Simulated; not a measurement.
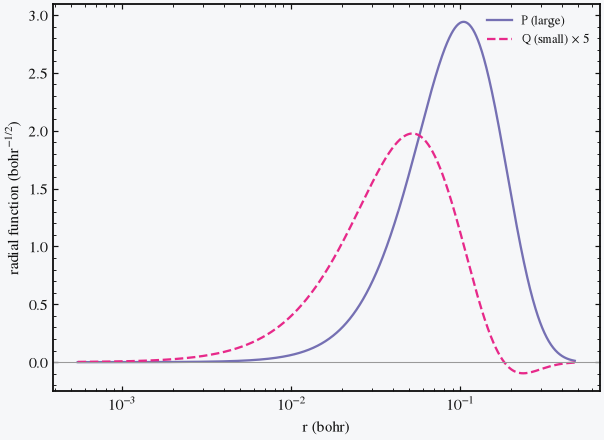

System: U⁷⁴⁺ (Z = 92, 18 electrons), configuration [Ne] 3s2 3p5 3d1 (3p1/2: 2, 3p3/2: 3, 3d3/2: 1). Level of theory: Dirac Kohn-Sham, PBEsol, spin-unpolarised, spherical densities, finite nucleus. Computed with the in-house radial solver.

The plot shows the large and small radial components of the 3d3/2 spinor.

What does the plot show?

The spinor has κ = 2: the large component has l = 2 and 0 radial nodes, the small one has l = 1. The small component carries 1.0 % of the norm; ⟨r⟩ = 0.123 bohr and the eigenvalue is −9294 eV.

The run behind this took 0.04 s (wall time) on one thread (processor not recorded).
